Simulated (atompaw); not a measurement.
Pseudopotential generation, with input and output: Dy

System: dysprosium (Dy, Z = 66), core [Kr] 4d10 5s2, reference valence 4f10 5p6 5d0 6s1 6p0 (an ion of charge +1), valence charge 18.
Method: PAW (atompaw) potential, LDA (PW92), scalar-relativistic, made with atompaw 4.2.0.5.

## Input file
```
Dy 66
LDA-PW scalarrelativistic loggrid 2001 logderivrange -4 5 226
6 6 5 4 0 0
6 0 1
6 1 0
5 2 0
4 3 10
0 0 0
c
c
c
c
c
v
c
c
c
v
v
c
c
v
v
3
3.00 2.30 2.25 2.80
y
-0.15
n
n
y
0.05
n
y
1.95
n
custom polynom gramschmidtortho sinc
4 0.5 vpsmatchnc
3.00
3.00
2.65
3.00
3.00
3.00
1.05
1.05
```

The lines that ask for output files, and the closing END, are left off the end of the input.

Run as:
```bash
atompaw < Dy.input > Dy.log
```

## The program's output
```
 Completed calculations for Dy (AE)

 Exchange-correlation type: LDA, Perdew-Wang correlation

 Radial integration grid is logarithmic
 r0 =   1.0276580E-04 h =   6.7825429E-03   n =      2001 rmax =   8.0000000E+01

 Scalar relativistic calculation

 AEatom converged in  49 iterations
   nz     =  66.00
   delta  =       9.939607520059E-16

 All Electron Orbital energies:
  n  l      occupancy      energy
  1  0      2.0000000E+00 -3.9409923E+03
  2  0      2.0000000E+00 -6.5674623E+02
  3  0      2.0000000E+00 -1.4651405E+02
  4  0      2.0000000E+00 -2.9319809E+01
  5  0      2.0000000E+00 -4.0901770E+00
  6  0      1.0000000E+00 -6.6980306E-01
  2  1      6.0000000E+00 -5.8300947E+02
  3  1      6.0000000E+00 -1.2388008E+02
  4  1      6.0000000E+00 -2.1865012E+01
  5  1      6.0000000E+00 -2.3546101E+00
  6  1      0.0000000E+00 -4.0913937E-01
  3  2      1.0000000E+01 -9.4719546E+01
  4  2      1.0000000E+01 -1.1713624E+01
  5  2      0.0000000E+00 -5.2393827E-01
  4  3      1.0000000E+01 -7.2289649E-01

 Total energy
   Total                    :   -24298.23677678317836

 ---
 Completed calculations for Dy (SC)

 Exchange-correlation type: LDA, Perdew-Wang correlation

 Radial integration grid is logarithmic
 r0 =   1.0276580E-04 h =   6.7825429E-03   n =      2001 rmax =   8.0000000E+01

 Scalar relativistic calculation

 SCatom converged in   3 iterations
   nz     =  66.00
   delta  =       1.112922047136E-19

 Valence Electron Orbital energies:
  n  l      occupancy      energy
   6  0      1.0000000E+00 -6.6980306E-01
   5  1      6.0000000E+00 -2.3546101E+00
   6  1      0.0000000E+00 -4.0913937E-01
   5  2      0.0000000E+00 -5.2393827E-01
   4  3      1.0000000E+01 -7.2289649E-01

 Total energy
   Total                    :   -24298.23677678284002
   Valence                  :     -706.33079077386776

 PAW parameters:
       lmax =            3
         rc =    3.0018924647753131
        irc =         1517
   rc_shape =    2.3041535169027183
    rc_vloc =    2.2577411575182906
    rc_core =    2.8050323718509307
   Vloc: VPS match (norm-conservation) with l= 4;e=   5.0000E-01
   Projector type: polynomial pseudization + Gram-Schmidt ortho.
   Sinc^2 compensation charge shape zeroed at   2.3042E+00

 Number of basis functions     8
 No.   n  nodes  l      Energy         Cp coeff         Occ
  1    6    5    0   -0.6698031E+00  0.1000000E+01  0.1000000E+01
  2  999    6    0   -0.1500000E+00  0.6107692E-01  0.0000000E+00
  3    5    3    1   -0.2354610E+01  0.1000000E+01  0.6000000E+01
  4    6    4    1   -0.4091394E+00  0.1684086E+01  0.0000000E+00
  5    5    2    2   -0.5239383E+00  0.1000000E+01  0.0000000E+00
  6  999    3    2    0.5000000E-01  0.1320567E+01  0.0000000E+00
  7    4    0    3   -0.7228965E+00  0.1000000E+01  0.1000000E+02
  8  999    1    3    0.1950000E+01 -0.2117996E-01  0.0000000E+00

 Eigenvalues of overlap operator (in the basis of projectors):
    1        1.68884069E-02
    2        5.96898597E-01
    3        1.12769490E+00
    4        2.91000752E+00
    5        9.63224664E+00
    6        5.12606350E+01
    7        2.40289548E+03
    8        3.41477239E+03

 Orbital leakage outside PAW augmentation regions
   orb  is_core?  %out_of_sphere
   1 0    T           0.00
   2 0    T           0.00
   3 0    T           0.00
   4 0    T           0.00
   5 0    T           0.24
   6 0    F          69.29
   2 1    T           0.00
   3 1    T           0.00
   4 1    T           0.00
   5 1    F           1.76
   6 1    F          88.74
   3 2    T           0.00
   4 2    T           0.00
   5 2    F          35.75
   4 3    F           0.78

 Summary of PAW energies
   Total valence energy     :   -706.33079024402161
   Smooth energy            :     72.61127119628830
   One center               :   -778.94206144030989
   Smooth kinetic           :    118.34229728402107
   Vloc energy              :    -39.19458101220735
   Smooth exch-corr         :    -12.17918589877092
   One-center xc            :   -497.68483100944070
```

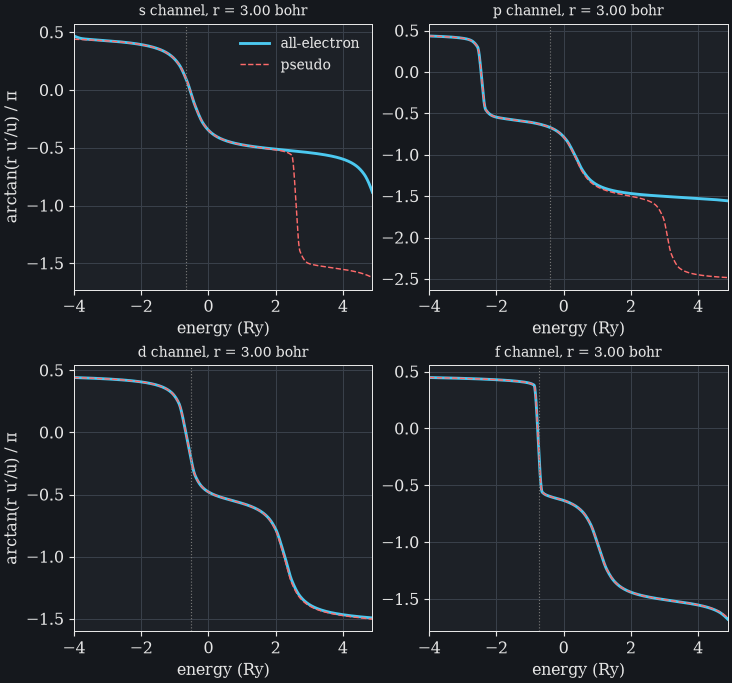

Fig. 1: Unwrapped phase arctan(r u′/u) in units of π against energy, all-electron (solid) and pseudo (dashed); the pseudo phase is matched to the all-electron one at the reference energy. Here u = r R(r). A near-vertical step is a level narrower than the spacing of the points behind the curves. The dotted line marks the reference energy of the channel.

- First channel to depart above its reference energy: the p channel: its phase error passes 0.05 rad 0.7 Ry above its reference energy, against 2.6 Ry for d.
- Ghost states: Going away from the reference energies, the phases part by more than π/2 in: s at about 2.6 Ry (above its reference energy, pseudo phase lower); p at about 3.1 Ry (above its reference energy, pseudo phase lower). Such a step is either a state that only one of the two atoms has or an ordinary level shifted in energy. The separate test gives: ghost state below the valence levels: s at -79.2 eV. The bound ghosts lie below the range of the plot.

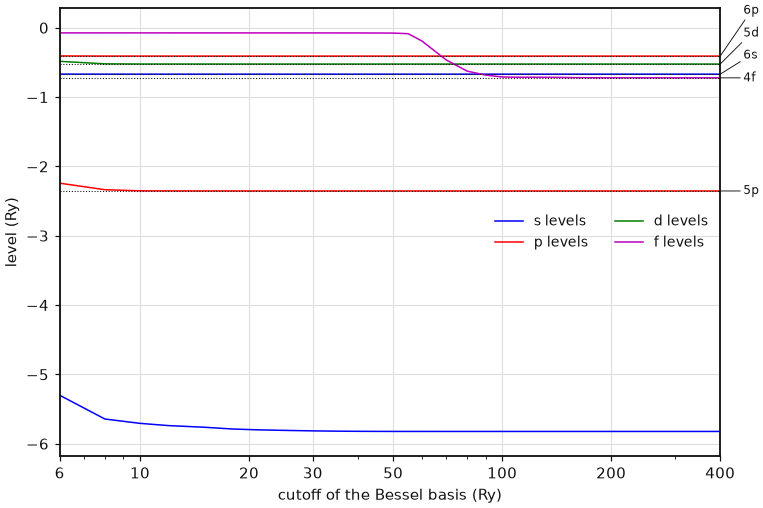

Fig. 2: The pseudo-atom Hamiltonian at the reference potential is diagonalised in spherical Bessel functions (20 bohr box) up to the cutoff. Curves: the lowest levels of each channel that holds a bound state. Dotted lines: the all-electron valence levels.

- Ghost states: ghost state below the valence levels: s at -79.2 eV. A ghost is a state of the pseudo-atom that lies below a valence level of its channel, or is bound in a channel without one, and matches no all-electron valence level; bound levels above the valence ones can be real empty states. In Ry: s -5.82.
- Onset of the ghost: the lowest s curve lies clearly below the lowest valence level of its channel already at the lowest cutoff, 6 Ry, and ends at -5.82 Ry.
- All-electron valence levels: 6s: -0.67 Ry; 5p: -2.35 Ry; 6p: -0.41 Ry; 5d: -0.52 Ry; 4f: -0.72 Ry.

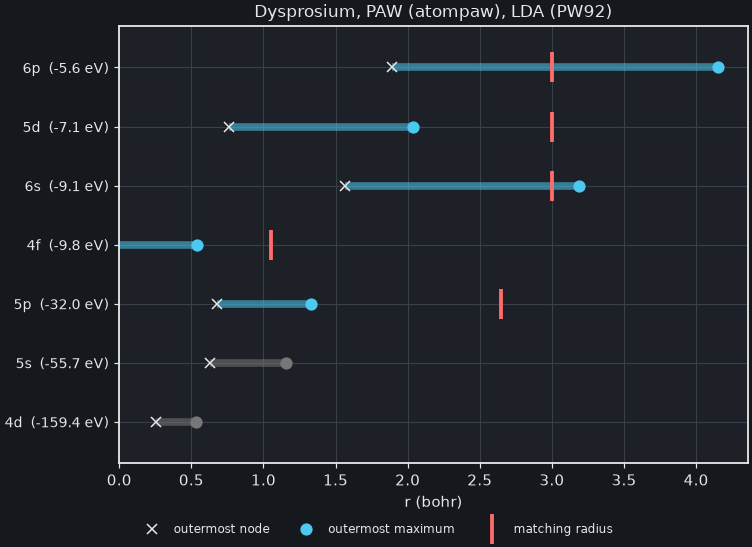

Fig. 3: Outer shells of the all-electron reference atom: each bar runs from the outermost node (or the nucleus) to the outermost maximum of u(r); the tick is the radius chosen for the pseudo-wave. Shells without a tick have no pseudo-wave of their own. Levels, nodes and maxima are from ld1.x, scalar-relativistic.

- Radii against the shells: 5p: 2.65 bohr, outside the maximum; 4f: 1.05 bohr, outside the maximum; 6s: 3.00 bohr, between node and maximum; 5d: 3.00 bohr, outside the maximum; 6p: 3.00 bohr, between node and maximum.

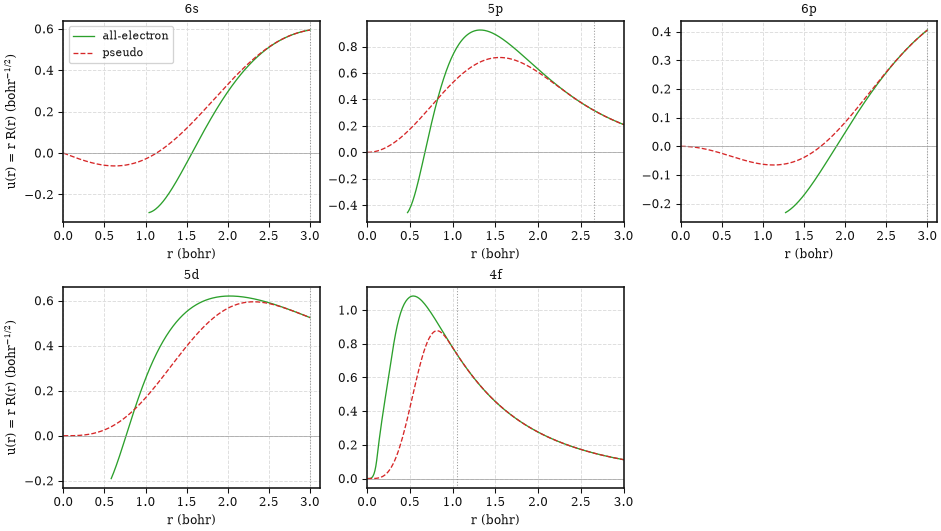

Fig. 4: All-electron valence functions (solid) with their pseudo partners (dashed). Dotted lines mark the matching radii. The innermost oscillations of some all-electron curves aren't drawn. Pseudo-waves: 6s has a node at about 1.1 bohr; 5p has no node; 6p has a node at about 1.7 bohr; 5d has no node; 4f has no node. A node in 6p is allowed, since a lower shell of the same l is also in the valence. The node in 6s is a flaw: the lowest valence state of a channel should be nodeless.

## Results in brief

- outcome: generated, with a ghost state
- cutoffs needed: 200 Ry and 300 Ry (the cutoffs, on a coarse ladder, from which the occupation-weighted sum of valence levels, in a spherical-Bessel basis at the reference potential, stays within 10 and 1 mRy of its value at 400 Ry); ghost states and empty shells don't enter this sum
- ghost test: ghost state below the valence levels: s at -79.2 eV (spherical-Bessel basis up to 400 Ry, 20 bohr box)
- lowest eigenvalue of the overlap operator S in a Bessel basis (separate test): 0.27 (s channel)
- overlap eigenvalues printed by atompaw (projector basis): 0.0169, 0.597, 1.13, 2.91, 9.63, 51.3, 2.4e+03, 3.41e+03
- share of each valence orbital outside the PAW sphere: 6s 69 %, 5p 2 %, 6p 89 %, 5d 36 %, 4f 1 %
- clearest signs, in the scattering phases, of states that the all-electron atom lacks: s near 3.0 Ry
- range over which the phases arctan(r u′/u) at the test radius agree within 0.05 rad (a looser test near the poles than one of phase shifts): s: between about -3.9 and 2.3 Ry; p: up to about 0.3 Ry; d: up to about 2.1 Ry; f: up to about 4.9 Ry
- valence energy, all-electron and PAW: −706.3308 and −706.3308 Ry
- hardware: 1 CPU thread, shared host
- wall time: 11 s

## Notes

The potential has a bound ghost state, so it can't be used as it stands. The scattering phases part by more than π/2 and stay apart in p from about 3.1 Ry: a level there is either far displaced or one that only the pseudo-atom has.
